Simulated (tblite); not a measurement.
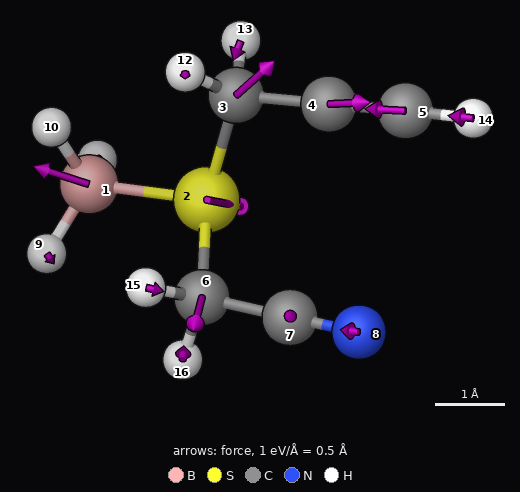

Starting geometry of C$_{5}$H$_{8}$BNS with the computed forces as purple arrows. The picture is a ball-and-stick view, seen at a tilt.

The calculation used GFN2-xTB geometry optimisation, gas phase (tblite). 

What follows when this structure is relaxed?

It isn't relaxed: the largest force vector, on the S atom, is 3.12 eV/Å. The final displacements have little in common with the starting forces (cosine between the two patterns 0.13). After 140 geometry steps the energy has fallen by 14.9 kcal/mol. The largest move after the best rigid fit is that of an H atom, 0.76 Å. Largest moves by element: H 0.76 Å, N 0.42 Å, S 0.34 Å, C 0.34 Å, B 0.14 Å. Among the contacts that change: B–S 1.862 → 1.968 Å, C–S 1.767 → 1.844 Å, C–C 1.467 → 1.437 Å, C–H 1.115 → 1.091 Å. Bond angles that change, for instance: C–S–C 114.6° → 99.4°, B–S–C 106.7° → 99.2°, B–S–C 107.2° → 100.1°. Among other motions, groups turn about B–S by about 40°. The run took 1.5 s on 1 thread of Arm Neoverse N1, on a shared host.
